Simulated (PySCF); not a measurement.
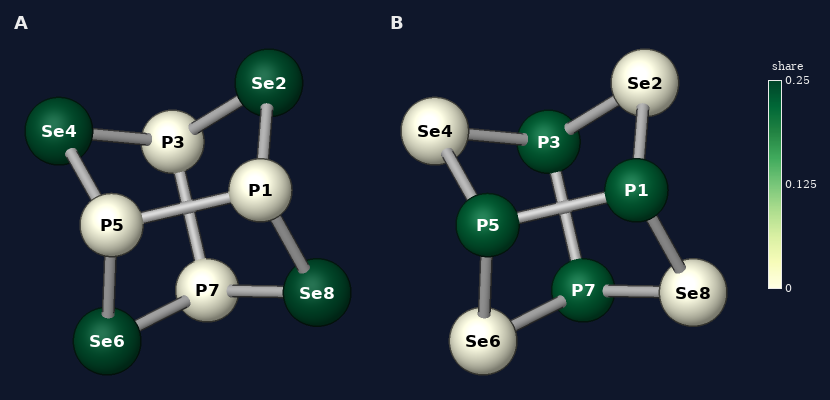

Each panel colours the atoms by their Löwdin share in one orbital (up to four of the largest shares; other atoms are shown as zero). The geometry was computed by an optimisation with PBE0-D3(BJ)/def2-SVP. No frequency run is at hand to confirm it as a minimum. Method: PBE0/def2-SVPD (PySCF 2.14.0).

### The panels show the HOMO−1, HOMO, in some order. Which is which?

A: HOMO, −6.31 eV; Se8 0.24, Se2 0.24, Se6 0.24, Se4 0.24
B: HOMO−1, −7.31 eV; P3 0.23, P1 0.23, P5 0.23, P7 0.23

Time and hardware: a run of the TDDFT PBE0/def2-SVPD calculation behind this needed 54 s (wall time) on one thread of AMD EPYC 9R45. Shared host.
